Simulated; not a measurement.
Run report: H2, single-point calculation

The run: single-point calculation of H2. Method and program: SVWN5/cc-pVTZ, RKS.

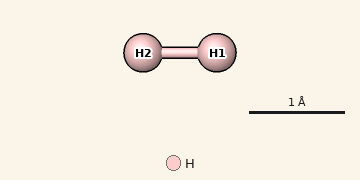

Figure 1. The structure (ball-and-stick view, seen on its broad side; atoms are numbered from 1 in the order of the input). Bond lengths as drawn: H–H 0.78 Å.

### The input
```yaml
crystal:
  periodic: [false, false, false]
  atoms:
    - {symbol: H, position_ang: [1.029330, -0.201110, -1.831560]}
    - {symbol: H, position_ang: [0.542180, -0.271900, -2.432860]}
basis:
  gaussian:
    orbitals: cc-pVTZ
    ghost_atoms: [{symbol: B, position_ang: [-0.477430, 0.029610, 1.360670]}, {symbol: S, position_ang: [-0.972370, 1.402660, 1.996680]}, {symbol: H, position_ang: [-0.121690, -0.959270, 0.907060]}]
hamiltonian:
  xc: {name: SVWN5}
```

Hardware: 1 thread of Intel Xeon @ 2.70GHz, 189 GiB of memory available, shared host.

Run as:
```bash
dft run run.yaml --threads 1 --pin off --max-ram 2610MiB --events-out events.jsonl --progress --plain --runs-dir runs
```

### What the program printed
```
Functional definition: SVWN5
  name "SVWN5"
  exchange = slater_x
  correlation = vwn5_c
525 factors; their error is unknown
mean field evaluation 1: about -30.6301 eV, gradient 9.4e0 eV
mean field evaluation 2: about -30.9087 eV, gradient 3.2e0 eV
mean field evaluation 4: about -30.9452 eV, gradient 4.0e-2 eV
mean field evaluation 8: about -30.9443 eV, gradient 1.1e-4 eV
mean field -30.94433525 eV, -1.1371833456 hartree, gradient 1.4e-5 eV, S^2 0.000000; 0 other end points of the search recorded, 0 dependent functions left out
reference -30.94435724 eV, -1.1371841538 hartree; 1, 1 occupied and 105, 105 virtual orbitals, 525 factors
Total energy: -30.94435724 eV, -1.1371841538 hartree
```

### Key numbers

```json
{"quantity": "outcome", "value": "converged"}
{"quantity": "total energy", "value": "−1.137184 hartree"}
{"quantity": "basis functions", "value": "106"}
{"quantity": "SCF solution under orbital rotations", "value": "stable"}
{"quantity": "peak memory", "value": "0.1 GiB"}
```

Timing: the run behind this (2 atoms in its input) took 0.43 s on one thread of Intel Xeon at 2.7 GHz. The machine was shared with other jobs. The program was a development build.
